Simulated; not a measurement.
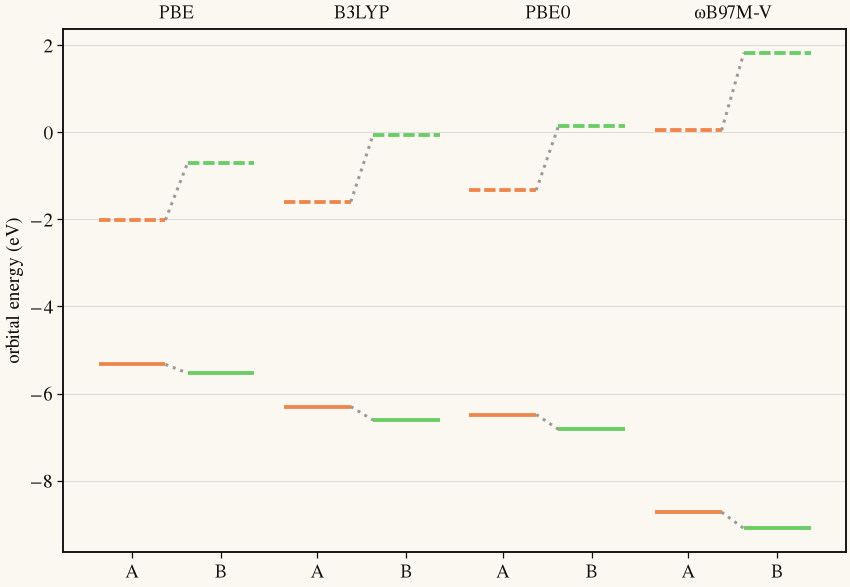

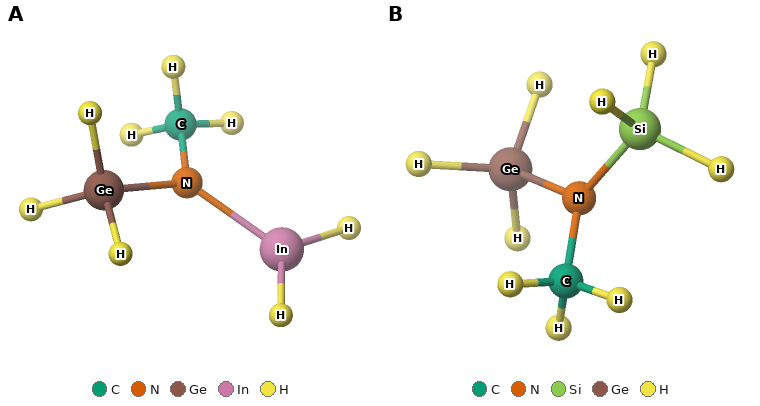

One change: A, CH₈GeInN (SMILES C[N]([GeH3])[InH2]), becomes B, CH₉GeNSi (SMILES C[N]([SiH3])[GeH3]). InH₂ on N is replaced by SiH₃. HOMO (solid) and LUMO (dashed) computed in def2-TZVPP at PBE0-D4/def2-TZVP geometries, both minima by their frequencies, gas phase. Empty levels above zero depend strongly on the basis.

What does the change do to HOMO and LUMO?

PBE: the HOMO falls by 0.20 eV, the LUMO rises by 1.31 eV, and the separation goes from 3.32 to 4.83 eV. B3LYP: the HOMO falls by 0.31 eV, the LUMO rises by 1.53 eV, and the separation goes from 4.71 to 6.55 eV. PBE0: the HOMO falls by 0.34 eV, the LUMO rises by 1.47 eV, and the separation goes from 5.15 to 6.97 eV. ωB97M-V: the HOMO falls by 0.38 eV, the LUMO rises by 1.78 eV, and the separation goes from 8.77 to 10.93 eV.

Do the functionals agree on the effect?

They agree on the direction for both levels; the HOMO shift lies between −0.38 and −0.20 eV and the LUMO shift between 1.31 and 1.78 eV, while the separations themselves differ by up to 6.1 eV between functionals.

Caveats: core potentials past krypton; spin-orbit coupling is left out, and with In it can shift these values.
